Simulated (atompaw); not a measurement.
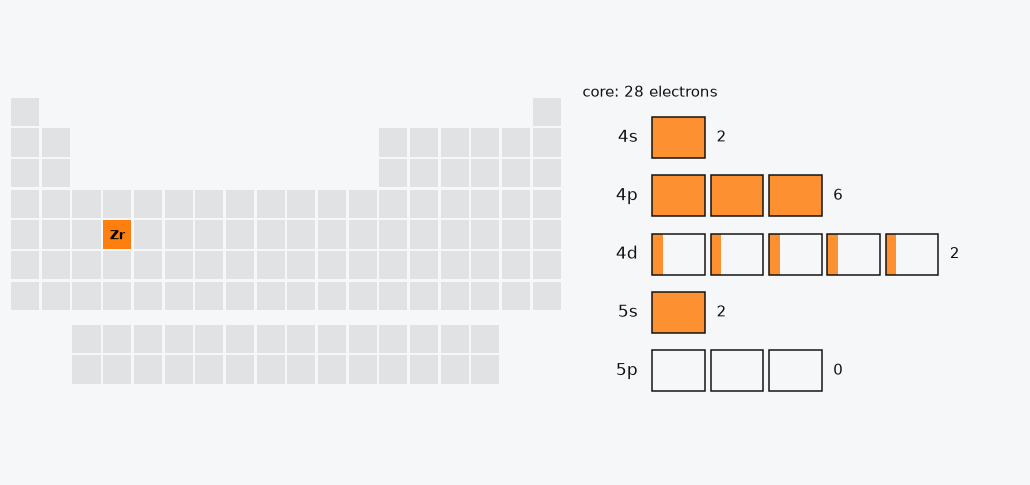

Left, the place of zirconium in the periodic table; right, the valence shells of the reference configuration: a box for each of the 2l + 1 orbitals, shaded by the share of the shell that is filled, with the electron count at the right.

# Pseudopotential generation, with input and output: Zr

Zirconium (Zr, Z = 40), core [Ar] 3d10, reference valence 4s2 4p6 4d2 5s2 5p0, valence charge 12. Computed at this level: PAW (atompaw) potential, PBEsol, scalar-relativistic, made with atompaw 4.2.0.5.

### Input file
```
Zr 40
GGA-PBESOL scalarrelativistic loggrid 1500 logderivrange -6 5 276
5 5 4 0 0 0
5 1 0
4 2 2
0 0 0
c
c
c
v
v
c
c
v
v
c
v
2
3.00 2.50 2.25 1.65
n
n
y
1.5
n
custom rrkj gramschmidtortho sinc
bessel
1.50
3.00
2.40
2.20
3.00
3.00
```

The lines that ask for output files, and the closing END, are left off the end of the input.

Command:
```bash
atompaw < Zr.input > Zr.log
```

### Log
```
 Completed calculations for Zr (AE)

 Exchange-correlation type: GGA, Perdew-Burke-Ernzerhof modified (PBEsol)

 Radial integration grid is logarithmic
 r0 =   2.1400192E-04 h =   8.5600766E-03   n =      1500 rmax =   8.0000000E+01

 Scalar relativistic calculation

 AEatom converged in  33 iterations
   nz     =  40.00
   delta  =       2.533949506417E-15

 All Electron Orbital energies:
  n  l      occupancy      energy
  1  0      2.0000000E+00 -1.3092596E+03
  2  0      2.0000000E+00 -1.8142083E+02
  3  0      2.0000000E+00 -2.9711213E+01
  4  0      2.0000000E+00 -4.0024329E+00
  5  0      2.0000000E+00 -3.2816181E-01
  2  1      6.0000000E+00 -1.6181789E+02
  3  1      6.0000000E+00 -2.3326787E+01
  4  1      6.0000000E+00 -2.3835040E+00
  5  1      0.0000000E+00 -1.0682793E-01
  3  2      1.0000000E+01 -1.2840028E+01
  4  2      2.0000000E+00 -2.6545807E-01

 Total energy
   Total                    :    -7192.96600708373353

 ---
 Completed calculations for Zr (SC)

 Exchange-correlation type: GGA, Perdew-Burke-Ernzerhof modified (PBEsol)

 Radial integration grid is logarithmic
 r0 =   2.1400192E-04 h =   8.5600766E-03   n =      1500 rmax =   8.0000000E+01

 Scalar relativistic calculation

 SCatom converged in   3 iterations
   nz     =  40.00
   delta  =       1.935111736655E-17

 Valence Electron Orbital energies:
  n  l      occupancy      energy
   4  0      2.0000000E+00 -4.0024330E+00
   5  0      2.0000000E+00 -3.2816181E-01
   4  1      6.0000000E+00 -2.3835040E+00
   5  1      0.0000000E+00 -1.0682793E-01
   4  2      2.0000000E+00 -2.6545807E-01

 Total energy
   Total                    :    -7192.96600708925052
   Valence                  :     -302.52156120371819

 PAW parameters:
       lmax =            2
         rc =    3.0145451773161365
        irc =         1117
   rc_shape =    2.5185249065646618
    rc_vloc =    2.2532697358153855
    rc_core =    1.6556361887142532
   Vloc: truncated form - Vps(r)=A.sin(qr)/r for r<rc
   Projector type: RRKJ pseudization + Gram-Schmidt ortho.
   Sinc^2 compensation charge shape zeroed at   2.5185E+00

 Number of basis functions     6
 No.   n  nodes  l      Energy         Cp coeff         Occ
  1    4    3    0   -0.4002433E+01  0.1000000E+01  0.2000000E+01
  2    5    4    0   -0.3281618E+00  0.6562761E+00  0.2000000E+01
  3    4    2    1   -0.2383504E+01  0.1000000E+01  0.6000000E+01
  4    5    3    1   -0.1068279E+00  0.6394932E+00  0.0000000E+00
  5    4    1    2   -0.2654581E+00  0.1000000E+01  0.2000000E+01
  6  999    2    2    0.1500000E+01  0.5346821E+00  0.0000000E+00

 Eigenvalues of overlap operator (in the basis of projectors):
    1        2.55041168E-01
    2        2.74379800E-01
    3        1.50952517E+00
    4        1.29364321E+01
    5        1.33707254E+01
    6        2.33954213E+01

 Orbital leakage outside PAW augmentation regions
   orb  is_core?  %out_of_sphere
   1 0    T           0.00
   2 0    T           0.00
   3 0    T           0.00
   4 0    F           0.13
   5 0    F          67.68
   2 1    T          -0.00
   3 1    T           0.00
   4 1    F           0.72
   5 1    F          88.45
   3 2    T           0.00
   4 2    F          21.61

 Summary of PAW energies
   Total valence energy     :   -302.52156384468822
   Smooth energy            :     19.90112052720337
   One center               :   -322.42268437189159
   Smooth kinetic           :     19.04008193932993
   Vloc energy              :      6.97817869246382
   Smooth exch-corr         :     -9.61446808154933
   One-center xc            :   -214.01459982158494
```

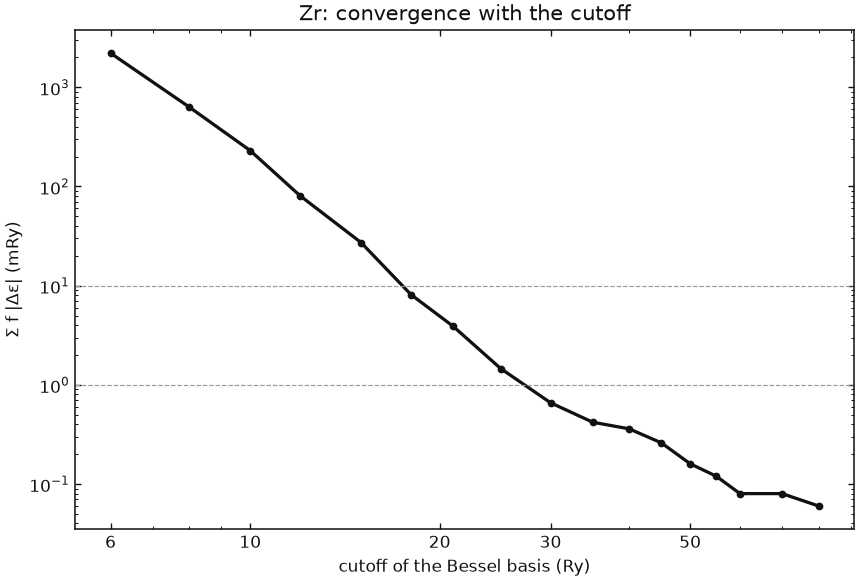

The pseudo-atom Hamiltonian at the reference potential is diagonalised in spherical Bessel functions (20 bohr box) up to the cutoff. Curve: occupation-weighted sum of the valence levels' distances from their values at 400 Ry.

- Error at 15 Ry: about 27 mRy.
- Cutoffs for 10 and 1 mRy in the occupation-weighted sum of levels: 18 Ry and 30 Ry, on the ladder of cutoffs that was run.

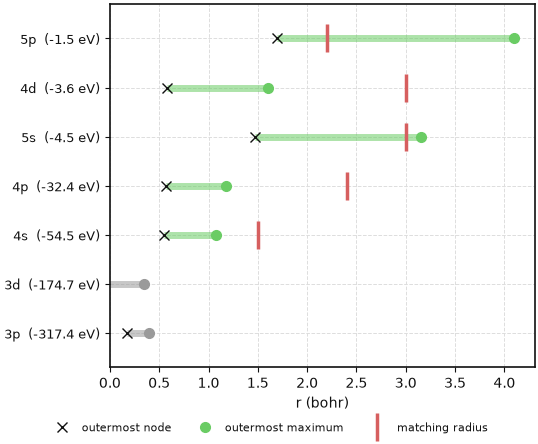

Outer shells of the all-electron reference atom: each bar runs from the outermost node (or the nucleus) to the outermost maximum of u(r); the tick is the radius chosen for the pseudo-wave. Shells without a tick have no pseudo-wave of their own. Levels, nodes and maxima are from ld1.x, scalar-relativistic.

- Radii against the shells: 4s: 1.50 bohr, outside the maximum; 4p: 2.40 bohr, outside the maximum; 5s: 3.00 bohr, between node and maximum; 4d: 3.00 bohr, outside the maximum; 5p: 2.20 bohr, between node and maximum.

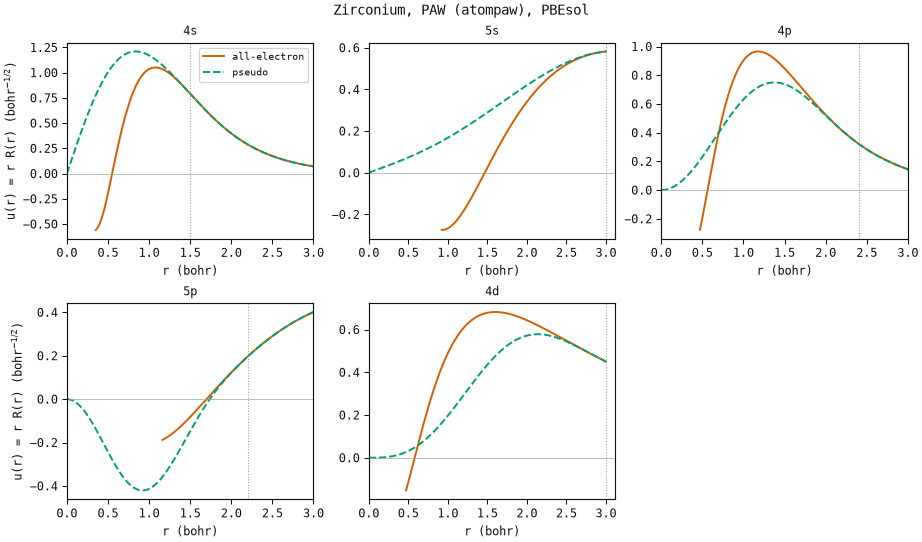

Pseudo-waves (dashed) against the all-electron radial functions (solid). Dotted lines mark the matching radii. The innermost oscillations of some all-electron curves aren't drawn. Pseudo-waves: 4s has no node; 5s has no node; 4p has no node; 5p has a node at about 1.7 bohr; 4d has no node. A node in 5p is allowed, since a lower shell of the same l is also in the valence. 5s has no node although a lower shell of the same l is in the valence; a PAW or ultrasoft set allows that, since orthogonality runs through the overlap operator.

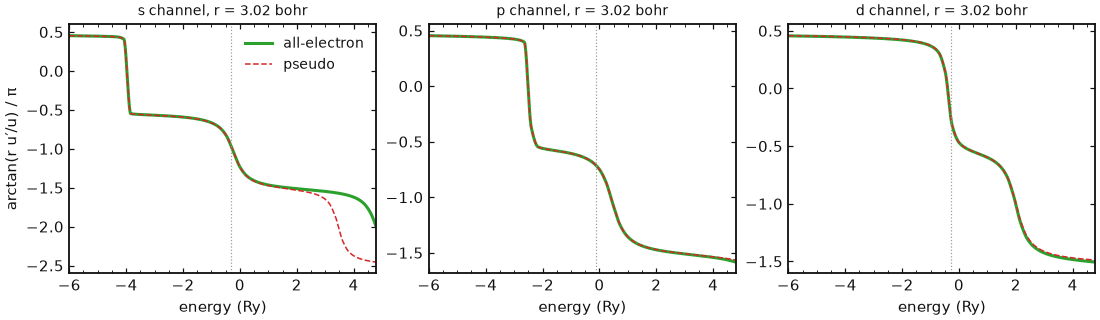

Unwrapped phase arctan(r u′/u) in units of π against energy, all-electron (solid) and pseudo (dashed); the pseudo phase is matched to the all-electron one at the reference energy. Here u = r R(r). A near-vertical step is a level narrower than the spacing of the points behind the curves. The dotted line marks the reference energy of the channel.

- Range over which the phases agree within 0.05 rad: s: up to about 1.8 Ry; p: up to about 4.7 Ry; d: up to about 2.1 Ry.
- Ghost states: Going away from the reference energies, the phases part by more than π/2 in: s at about 3.5 Ry (above its reference energy, pseudo phase lower). Such a step is either a state that only one of the two atoms has or an ordinary level shifted in energy. The separate test gives: no ghost state below the valence levels in the s, p, d, f channels.

### Results in brief

- outcome: generated
- cutoffs needed: 18 Ry and 30 Ry (the cutoffs, on a coarse ladder, from which the occupation-weighted sum of valence levels, in a spherical-Bessel basis at the reference potential, stays within 10 and 1 mRy of its value at 400 Ry); ghost states and empty shells don't enter this sum
- ghost test: no ghost state below the valence levels in the s, p, d, f channels (spherical-Bessel basis up to 400 Ry, 20 bohr box)
- lowest eigenvalue of the overlap operator S in a Bessel basis (separate test): 0.069 (p channel)
- overlap eigenvalues printed by atompaw (projector basis): 0.255, 0.274, 1.51, 12.9, 13.4, 23.4
- share of each valence orbital outside the PAW sphere: 4s 0 %, 5s 68 %, 4p 1 %, 5p 88 %, 4d 22 %
- range over which the phases arctan(r u′/u) at the test radius agree within 0.05 rad (a looser test near the poles than one of phase shifts): s: up to about 1.8 Ry; p: up to about 4.7 Ry; d: up to about 2.1 Ry
- valence energy, all-electron and PAW: −302.5216 and −302.5216 Ry
- hardware: 1 CPU thread, shared host
- wall time: 5.3 s
